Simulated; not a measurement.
A series of calculations on CH₆OSi

## 1. Relaxation

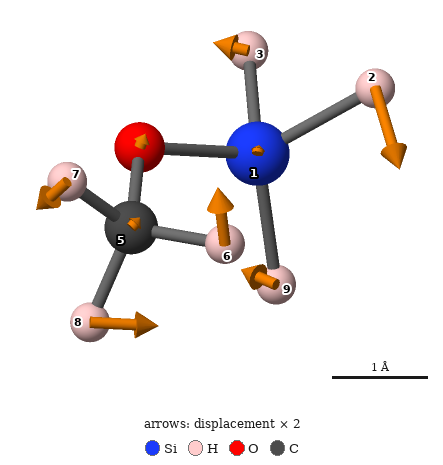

A relaxation of CH6OSi. The starting structure is drawn; orange arrows show the displacements, magnified 2 times. The two geometries are superimposed by the best rigid fit.

The picture is a ball-and-stick view, seen from a free direction.

The run was meant to prepare an end point of a later path (reaction) calculation, from a guessed geometry; whether the relaxed structure still is that end point isn't judged here.

Level of theory: RKS PBE/def2-SVP. Set-up: no spin polarisation; force threshold 0.03 eV/Å; at most 50 steps.

What did the optimiser do to the structure, and how much energy did it gain?

Answer. The atom that moves furthest after the best rigid fit is an H atom (0.51 Å). Largest moves by element: H 0.51 Å, O 0.08 Å, C 0.07 Å, Si 0.05 Å. Among the contacts that change: H–Si 1.461 → 1.510 Å, O–Si 1.674 → 1.680 Å, H–Si 1.505 → 1.510 Å, C–O 1.418 → 1.413 Å. Bond angles that change, for instance: H–Si–H 82.4° → 110.2°, H–Si–H 114.4° → 108.2°, H–Si–H 115.9° → 109.9°. After 8 geometry steps the energy has fallen by 48.1 kJ/mol. Largest force component: 1.3 eV/Å at the start, 0.029 eV/Å at the end.

## 2. Relaxation

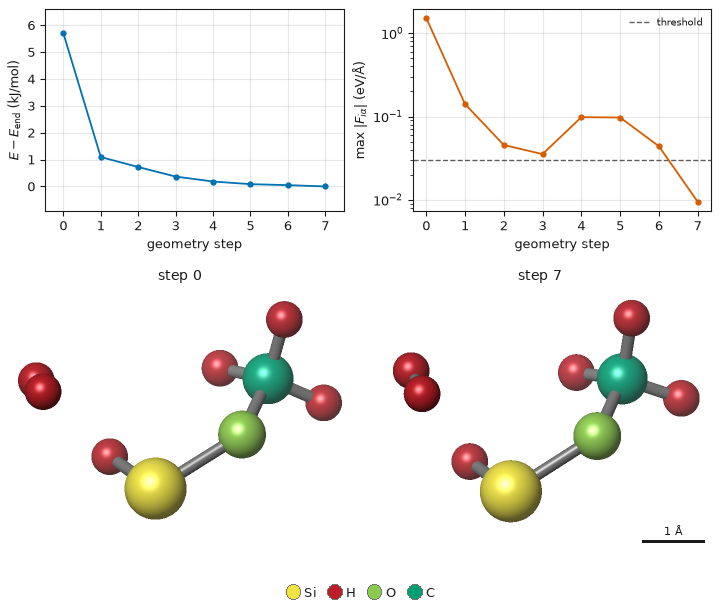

First and last geometry of a relaxation of CH6OSi, with the history of the run. The picture is a ball-and-stick view, seen at a tilt.

The run was meant to prepare an end point of a later path (reaction) calculation, from a guessed geometry; whether the relaxed structure still is that end point isn't judged here.

Method: RKS PBE/def2-SVP. Settings: no spin polarisation; force threshold 0.03 eV/Å; at most 50 steps.

Question: Did the run converge, and what did it change?

Answer: It converged. The largest move after the best rigid fit is that of an H atom, 0.33 Å. By element the largest moves are H 0.33 Å, C 0.11 Å, Si 0.09 Å, O 0.09 Å. Some distances before and after: H–H 0.724 → 0.778 Å, H–Si 1.579 → 1.573 Å. Over 7 geometry steps the energy falls by 5.70 kJ/mol. The largest force component goes from 1.5 to 0.0095 eV/Å. Cost: 17 s on 1 thread of Arm Neoverse V1, on a shared host, peak memory 0.13 GiB.

Limits of the set-up: the start holds two separate molecules, 2.4 Å apart at their closest, whose relative position is a soft coordinate and is computed without a dispersion correction.

## 3. Path

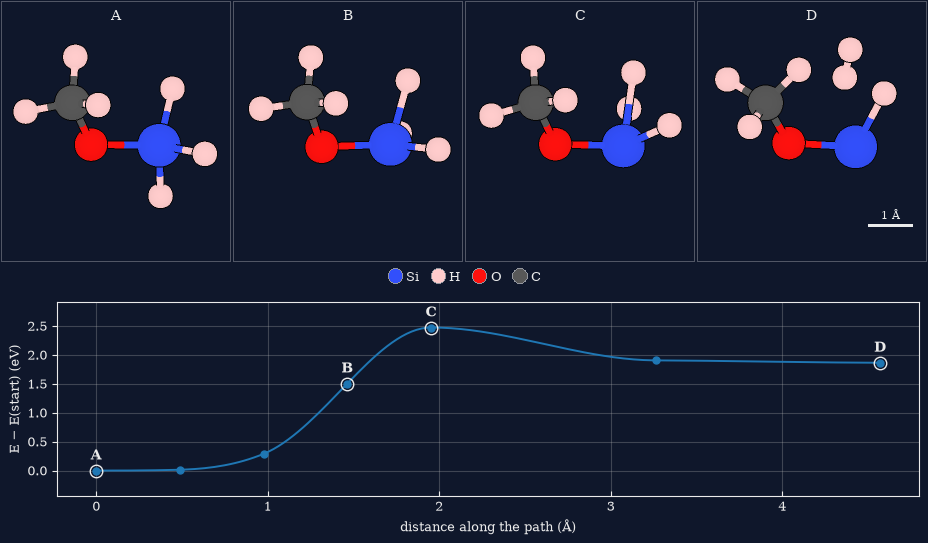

A nudged-elastic-band calculation for CH$_{6}$OSi. Images are numbered from 0 (start) to 6 (end). Frames A to D are images 0, 3, 4, 6. A ball-and-stick model, seen from a free direction.

All numbers below come from RKS PBE/def2-SVP. Settings: 5 movable images; climbing image; force threshold 0.03 eV/Å; iteration limit 60; starting path through a guess of the saddle point.

What happens along the path, and what is the barrier?

Breaking: 2 H–Si (1.50–1.51 → 2.38–2.59 Å). Forming: H–H (2.47 → 0.78 Å). The highest point, image 4, lies 2.47 eV above the start and 0.61 eV above the end; the end is at +1.86 eV relative to the start. The band converged in 29 iterations. The largest component of the band force went from 5 to 0.03 eV/Å. The climbing image converged on the top of the path. Its vibrational analysis gives one imaginary mode (1083i cm⁻¹), as a transition state must have.
